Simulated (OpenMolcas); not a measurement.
**Run report: C₈H₁₈, excited-state calculation (part 1 of 2)**

The run: excited-state calculation of C₈H₁₈, SMILES CCC(CC)C(C)C. Method and program: CASSCF/STO-3G (OpenMolcas 26.06).

The geometry comes from this level: PBE0-D4/def2-TZVP.

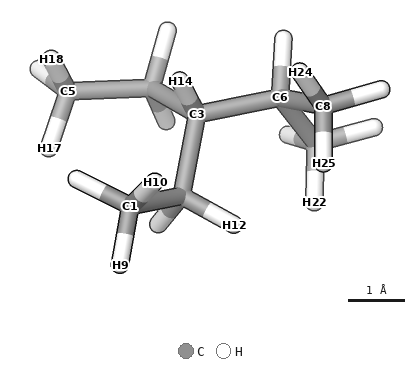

The structure (stick view, seen at a tilt; atoms are numbered from 1 in the order of the input). Bond lengths as drawn: C–C 1.52 to 1.54 Å and C–H 1.09 to 1.10 Å.

**The input**
```
>>> EXPORT MOLCAS_PRINT=2
&GATEWAY
COORD
26
angstrom
C       -0.078100      -1.538000      -1.928000
C        0.181200      -0.203300      -1.246600
C       -0.192100      -0.183300       0.245900
C       -1.529000       0.511800       0.497500
C       -2.719800      -0.144500      -0.180700
C        0.914700       0.403000       1.140300
C        1.286200       1.837600       0.787400
C        2.152600      -0.483100       1.153600
H        0.181200      -1.502800      -2.989200
H        0.519600      -2.329000      -1.466100
H       -1.126400      -1.835200      -1.850700
H        1.239700       0.043000      -1.370200
H       -0.364200       0.590100      -1.769900
H       -0.312900      -1.227900       0.567500
H       -1.461700       1.554800       0.167900
H       -1.706300       0.545000       1.578900
H       -2.630100      -0.121000      -1.269500
H       -2.820200      -1.191200       0.121200
H       -3.649600       0.366600       0.079900
H        0.510000       0.410000       2.161200
H        2.045900       2.216600       1.475700
H        1.700100       1.905400      -0.222800
H        0.427900       2.510200       0.842500
H        1.904900      -1.506200       1.449000
H        2.628000      -0.526900       0.169300
H        2.898300      -0.101700       1.855900
BASIS = STO-3G
GROUP = NoSym
&SEWARD
&RASSCF
FILEORB = $CurrDir/step1.ScfOrb
SPIN = 1
NACTEL = 10 0 0
INACTIVE = 28
RAS2 = 10
CIROOT = 3 3 1
ORBLISTING = Nothing
```

Hardware: 1 thread of Arm Neoverse V2, 24 GiB of memory available, shared host.

Run as:
```bash
export MOLCAS_MEM=1860
pymolcas step2.input > step2.log
```

**The program's output**
```
--- Start Module: gateway ---

                                              &GATEWAY

                       available to each process: 1.9 GB of memory, 1 thread

++    Symmetry information:
      ---------------------

                    Character Table for C1

                             E
                    a        1  x, y, xy, Rz, z, xz, Ry, yz, Rx, I
--

++    Basis set information:
      ----------------------

      Basis set label: C.STO-3G.........

      Electronic valence basis set:
      ------------------
      Associated Effective Charge   6.000000 au
      Associated Actual Charge      6.000000 au
      Nuclear Model: Point charge

      Shell  nPrim  nBasis  Cartesian Spherical Contaminant
         s       6       2        X
         p       3       1        X

      Basis set label: H.STO-3G.........

      Electronic valence basis set:
      ------------------
      Associated Effective Charge   1.000000 au
      Associated Actual Charge      1.000000 au
      Nuclear Model: Point charge

      Shell  nPrim  nBasis  Cartesian Spherical Contaminant
         s       3       1        X
--

++    Molecular structure info:
      -------------------------

                    ************************************************
                    **** Cartesian Coordinates / bohr, angstrom ****
                    ************************************************

     Center  Label                x              y              z                     x              y              z
        1      C1              -0.147588      -2.906399      -3.643392             -0.078100      -1.538000      -1.928000
        2      C2               0.342418      -0.384181      -2.355733              0.181200      -0.203300      -1.246600
        3      C3              -0.363016      -0.346387       0.464684             -0.192100      -0.183300       0.245900
        4      C4              -2.889391       0.967162       0.940139             -1.529000       0.511800       0.497500
        5      C5              -5.139677      -0.273065      -0.341474             -2.719800      -0.144500      -0.180700
        6      C6               1.728532       0.761560       2.154855              0.914700       0.403000       1.140300
        7      C7               2.430566       3.472561       1.487970              1.286200       1.837600       0.787400
        8      C8               4.067824      -0.912927       2.179988              2.152600      -0.483100       1.153600
        9      H9               0.342418      -2.839880      -5.648769              0.181200      -1.502800      -2.989200
       10      H10              0.981902      -4.401172      -2.770527              0.519600      -2.329000      -1.466100
       11      H11             -2.128588      -3.468025      -3.497316             -1.126400      -1.835200      -1.850700
       12      H12              2.342693       0.081258      -2.589303              1.239700       0.043000      -1.370200
       13      H13             -0.688238       1.115127      -3.344626             -0.364200       0.590100      -1.769900
       14      H14             -0.591295      -2.320395       1.072420             -0.312900      -1.227900       0.567500
       15      H15             -2.762213       2.938146       0.317285             -1.461700       1.554800       0.167900
       16      H16             -3.224440       1.029901       2.983689             -1.706300       0.545000       1.578900
       17      H17             -4.970169      -0.228657      -2.399007             -2.630100      -0.121000      -1.269500
       18      H18             -5.329406      -2.251042       0.229035             -2.820200      -1.191200       0.121200
       19      H19             -6.896744       0.692774       0.150989             -3.649600       0.366600       0.079900
       20      H20              0.963760       0.774788       4.084076              0.510000       0.410000       2.161200
       21      H21              3.866191       4.188767       2.788669              2.045900       2.216600       1.475700
       22      H22              3.212723       3.600684      -0.421031              1.700100       1.905400      -0.222800
       23      H23              0.808614       4.743591       1.592094              0.427900       2.510200       0.842500
       24      H24              3.599739      -2.846305       2.738213              1.904900      -1.506200       1.449000
       25      H25              4.966200      -0.995697       0.319931              2.628000      -0.526900       0.169300
       26      H26              5.476993      -0.192185       3.507143              2.898300      -0.101700       1.855900

                    *************************************************
                    **** InterNuclear Distances / bohr, angstrom ****
                    *************************************************

     Atom centers         bohr        angstrom
   23 H23       7 C7      2.063271        1.091836
   11 H11       1 C1      2.064249        1.092353
   19 H19       5 C5      2.064619        1.092549
   17 H17       5 C5      2.064982        1.092741
   21 H21       7 C7      2.065378        1.092951
    9 H9        1 C1      2.065446        1.092987
   26 H26       8 C8      2.065566        1.093051
   24 H24       8 C8      2.066077        1.093321
   10 H10       1 C1      2.066878        1.093745
   12 H12       2 C2      2.066952        1.093784
   22 H22       7 C7      2.066996        1.093807
   25 H25       8 C8      2.067303        1.093970
   18 H18       5 C5      2.067333        1.093986
   13 H13       2 C2      2.070770        1.095805
   15 H15       4 C4      2.070966        1.095908
   16 H16       4 C4      2.071784        1.096341
   20 H20       6 C6      2.075318        1.098211
   14 H14       3 C3      2.078019        1.099640
    5 C5        4 C4      2.871320        1.519437
    2 C2        1 C1      2.873979        1.520844
    8 C8        6 C6      2.876947        1.522415
    7 C7        6 C6      2.878735        1.523361
    4 C4        3 C3      2.886873        1.527668
    3 C3        2 C2      2.907544        1.538606
    6 C6        3 C3      2.908402        1.539060
   13 H13      12 H12     3.290281        1.741141
   16 H16      15 H15     3.311308        1.752269
   19 H19      17 H17     3.326140        1.760118
   26 H26      25 H25     3.326389        1.760249
   11 H11      10 H10     3.327781        1.760986
   22 H22      21 H21     3.327917        1.761058
   23 H23      21 H21     3.329924        1.762120
   18 H18      17 H17     3.335521        1.765081
   19 H19      18 H18     3.335969        1.765319
   11 H11       9 H9      3.336044        1.765358
   10 H10       9 H9      3.336292        1.765490
   23 H23      22 H22     3.337462        1.766109
   25 H25      24 H24     3.337673        1.766220
   26 H26      24 H24     3.340612        1.767776
   14 H14       6 C6      4.006458        2.120127
   14 H14       4 C4      4.013324        2.123760
   20 H20       8 C8      4.013620        2.123916
   20 H20       3 C3      4.014644        2.124458
   20 H20       7 C7      4.021102        2.127876
   12 H12       1 C1      4.029727        2.132440
   14 H14       2 C2      4.046353        2.141238
   15 H15       5 C5      4.049467        2.142885
   16 H16       5 C5      4.052476        2.144478
   16 H16       3 C3      4.053060        2.144787
   25 H25      12 H12     4.062790        2.149936
   13 H13       1 C1      4.068690        2.153058
   15 H15       3 C3      4.070138        2.153824
   21 H21       6 C6      4.088649        2.163620
   10 H10       2 C2      4.088668        2.163630
   13 H13       3 C3      4.092998        2.165921
   19 H19       4 C4      4.093522        2.166199
   26 H26       6 C6      4.097471        2.168288
   18 H18       4 C4      4.100753        2.170025
   12 H12       3 C3      4.102509        2.170954
   24 H24       6 C6      4.105900        2.172749
    9 H9        2 C2      4.107864        2.173788
   22 H22       6 C6      4.110795        2.175339
   17 H17       4 C4      4.112118        2.176039
   11 H11       2 C2      4.113293        2.176661
   25 H25       6 C6      4.115506        2.177832
   23 H23       6 C6      4.125472        2.183106
   23 H23      15 H15     4.199473        2.222265
   22 H22      12 H12     4.224300        2.235403
   20 H20      16 H16     4.337851        2.295492
   17 H17      11 H11     4.446839        2.353166
   24 H24      14 H14     4.540509        2.402734
   15 H15      13 H13     4.586323        2.426978
   17 H17      13 H13     4.586380        2.427008
   20 H20      14 H14     4.590036        2.428942
   14 H14      10 H10     4.644656        2.457846
   19 H19      16 H16     4.650125        2.460740
   26 H26      20 H20     4.651576        2.461508
   21 H21      20 H20     4.664487        2.468340
   16 H16      14 H14     4.670212        2.471370
   24 H24      20 H20     4.676756        2.474833
   12 H12       9 H9      4.679155        2.476102
   12 H12      10 H10     4.687940        2.480751
   23 H23      20 H20     4.688863        2.481240
   13 H13       9 H9      4.691846        2.482818
   19 H19      15 H15     4.707834        2.491279
   17 H17      15 H15     4.720377        2.497916
   26 H26      21 H21     4.722672        2.499130
    8 C8        7 C7      4.732019        2.504077
   14 H14       1 C1      4.772751        2.525631
   18 H18      16 H16     4.773215        2.525877
    6 C6        4 C4      4.779438        2.529170
    8 C8        3 C3      4.784933        2.532078
   13 H13      11 H11     4.806580        2.543532
    4 C4        2 C2      4.809729        2.545199
   18 H18      14 H14     4.813086        2.546975
   13 H13       4 C4      4.819355        2.550293
   12 H12       6 C6      4.831877        2.556919
    7 C7        3 C3      4.841031        2.561763
    5 C5        3 C3      4.844766        2.563740
    3 C3        1 C1      4.845241        2.563991
    6 C6        2 C2      4.855866        2.569614
   14 H14      11 H11     4.956088        2.622649
   25 H25      22 H22     4.974980        2.632646
   20 H20       4 C4      4.976759        2.633587
   14 H14       8 C8      4.991500        2.641388
   16 H16       6 C6      5.029006        2.661236
   18 H18      11 H11     5.060828        2.678075
   21 H21       8 C8      5.141831        2.720940
   12 H12       8 C8      5.168231        2.734910
   26 H26       7 C7      5.175726        2.738876
   14 H14       5 C5      5.184441        2.743488
   24 H24       3 C3      5.207875        2.755889
   25 H25       7 C7      5.268689        2.788070
   14 H14      12 H12     5.271095        2.789343
   15 H15       2 C2      5.274620        2.791209
   22 H22       2 C2      5.278340        2.793177
   22 H22       8 C8      5.279127        2.793594
   12 H12       7 C7      5.304037        2.806776
   17 H17       2 C2      5.315039        2.812598
   15 H15       6 C6      5.317987        2.814157
   18 H18       3 C3      5.324309        2.817503
   23 H23       4 C4      5.325570        2.818171
   23 H23       3 C3      5.343374        2.827592
   11 H11       3 C3      5.344091        2.827971
   15 H15       7 C7      5.349865        2.831026
   10 H10       3 C3      5.358795        2.835752
   25 H25       3 C3      5.370578        2.841987
   25 H25       2 C2      5.377033        2.845403
   22 H22       3 C3      5.399053        2.857056
   11 H11       5 C5      5.406826        2.861169
   17 H17       3 C3      5.425904        2.871265
   22 H22      13 H13     5.472011        2.895663
   13 H13       5 C5      5.546288        2.934969
   14 H14      13 H13     5.596651        2.961620
   17 H17       1 C1      5.654740        2.992359
   23 H23      16 H16     5.656284        2.993177
--

            Nuclear Potential Energy            417.85729055 au

--- Stop Module: gateway /rc=_RC_ALL_IS_WELL_ ---

--- Start Module: seward ---

                                              &SEWARD

                       available to each process: 1.9 GB of memory, 1 thread

               SEWARD will generate:
                  Multipole Moment integrals up to order  2
                  Kinetic Energy integrals
                  Nuclear Attraction integrals (point charge)
                  One-Electron Hamiltonian integrals
                  Velocity integrals
                  Orbital angular momentum around (  0.0029   0.0364   0.0854 )
                  Velocity quadrupole around (  0.0029   0.0364   0.0854 )
                  Two-Electron Repulsion integrals

                   Integrals are discarded if absolute value <: 1.00E-14
                   Integral cutoff threshold is set to       <: 1.00E-16

            Nuclear Potential Energy            417.85729055 au

      Basis set specifications :
      Symmetry species         a
      Basis functions           58

--- Stop Module: seward /rc=_RC_ALL_IS_WELL_ ---
--- Module seward spent 1 second ---

--- Start Module: rasscf ---

                                              &RASSCF

                       available to each process: 1.9 GB of memory, 1 thread

      Header of the ONEINT file:
      --------------------------

      OrdInt status: non-squared

      Cartesian coordinates in angstrom:
      -----------------------------------------------------
      No.  Label        X            Y            Z
      -----------------------------------------------------
       1   C1        -0.07810000  -1.53800000  -1.92800000
       2   C2         0.18120000  -0.20330000  -1.24660000
       3   C3        -0.19210000  -0.18330000   0.24590000
       4   C4        -1.52900000   0.51180000   0.49750000
       5   C5        -2.71980000  -0.14450000  -0.18070000
       6   C6         0.91470000   0.40300000   1.14030000
       7   C7         1.28620000   1.83760000   0.78740000
       8   C8         2.15260000  -0.48310000   1.15360000
       9   H9         0.18120000  -1.50280000  -2.98920000
      10   H10        0.51960000  -2.32900000  -1.46610000
      11   H11       -1.12640000  -1.83520000  -1.85070000
      12   H12        1.23970000   0.04300000  -1.37020000
      13   H13       -0.36420000   0.59010000  -1.76990000
      14   H14       -0.31290000  -1.22790000   0.56750000
      15   H15       -1.46170000   1.55480000   0.16790000
      16   H16       -1.70630000   0.54500000   1.57890000
      17   H17       -2.63010000  -0.12100000  -1.26950000
      18   H18       -2.82020000  -1.19120000   0.12120000
      19   H19       -3.64960000   0.36660000   0.07990000
      20   H20        0.51000000   0.41000000   2.16120000
      21   H21        2.04590000   2.21660000   1.47570000
      22   H22        1.70010000   1.90540000  -0.22280000
      23   H23        0.42790000   2.51020000   0.84250000
      24   H24        1.90490000  -1.50620000   1.44900000
      25   H25        2.62800000  -0.52690000   0.16930000
      26   H26        2.89830000  -0.10170000   1.85590000
      -----------------------------------------------------
      Nuclear repulsion energy =  417.85729055

++    Wave function specifications:
      -----------------------------

      Number of closed shell electrons          56
      Number of electrons in active shells      10
      Max number of holes in RAS1 space          0
      Max nr of electrons in RAS3 space          0
      Number of inactive orbitals               28
      Number of active orbitals                 10
      Number of secondary orbitals              20
      Spin quantum number                      0.0
      State symmetry                             1
--

++    Orbital specifications:
      -----------------------
```

Run time: the OpenMolcas run behind this (26 atoms in its input) took 28 s of wall time on one thread of Arm Neoverse V2. The machine was shared with other jobs, which can slow a run.
